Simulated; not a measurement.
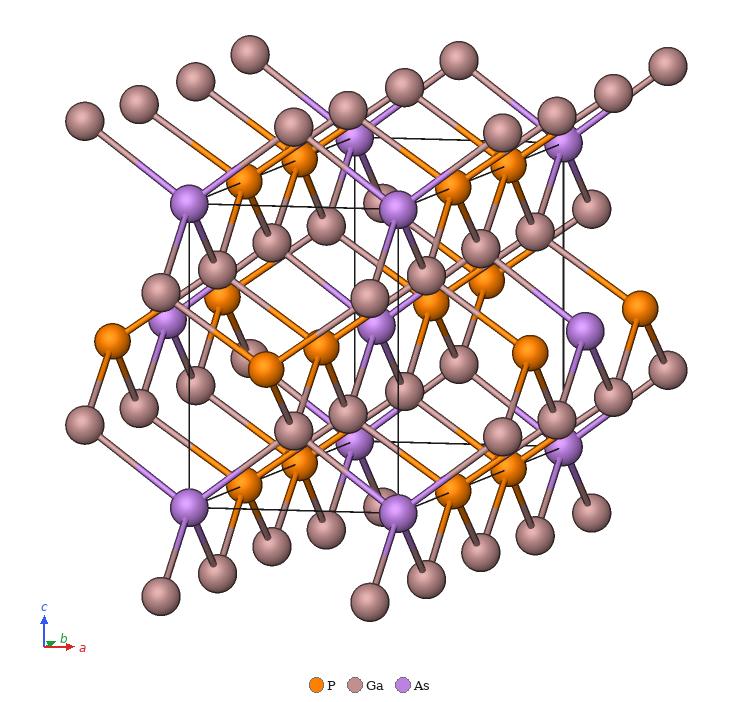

This ball-and-stick model is shown slightly off an axis. The parallelepiped is the conventional unit cell. The first bonded neighbours in the surrounding cells are also shown.

Ga$_{3}$AsP$_{2}$, space group Imm2 (No. 44), a = 3.904 Å, b = 11.712 Å, c = 5.522 Å, α = 90.00°, β = 90.00°, γ = 90.00°. Starting structure: a structure type filled with these elements by a generator (whether the compound takes this form wasn't checked). Earlier steps of the study, as a rule a relaxation of our own, may have changed the cell and positions, so they can lie some per cent off the listed ones. The program was used for an electronic-structure calculation on it.

This one geometry was computed with an electronic-structure code (DFT, plane waves, PAW) at five levels of theory: PBE, PBE with spin-orbit coupling, HSE06, PBE0 and r2SCAN. It was relaxed beforehand with r2SCAN.

> Which level gives the highest pressure at this volume, and what does that say about its equilibrium volume?

Highest: PBE (2.6 GPa) and PBE with spin-orbit coupling (2.6 GPa), which points to the largest equilibrium volume. Lowest, with the smallest volume: PBE0 (0.5 GPa) and r2SCAN (0.0 GPa). Levels within 0.5 GPa of each other can't be told apart.

> How does the band gap change with the level of theory?

PBE with spin-orbit coupling: a gap of 1.27 eV, direct; PBE: a gap of 1.31 eV, direct; r2SCAN: a gap of 1.75 eV, indirect; HSE06: a gap of 2.15 eV, indirect; PBE0: a gap of 2.82 eV, indirect.

> Collect the results in a table.

| level | cutoff (eV) | k-mesh of the run's cell | gap (eV) | pressure (GPa) |
| --- | --- | --- | --- | --- |
| PBE | 420 | 8×8×8 | 1.31 | 2.6 |
| PBE with spin-orbit coupling | 420 | 8×8×8 | 1.27 | 2.6 |
| HSE06 | 420 | 4×4×4 | 2.15 | 0.7 |
| PBE0 | 420 | 4×4×4 | 2.82 | 0.5 |
| r2SCAN | 500 | 8×8×8 | 1.75 | 0.0 |

Gaps are taken on the k-mesh, the band path or extra points of each run.

Timing: 5 timed runs behind this (inputs of 6 atoms) needed 22 s to 2.5 min of wall time each (median 1.7 min), on 4 threads of Arm Neoverse V1. For example: PBE band structure, 22 s; r2SCAN single point, 28 s; HSE06 single point, 2.3 min; PBE0 single point, 2.5 min. Launch command: `dft run input.yaml --threads 4 --pin off --max-ram 6451MiB --backend cpu --events-out ev --progress --plain --runs-dir out`. The times give a sense of scale, and aren't a controlled comparison. The hosts were shared, so the times are rough. The program was a development build.
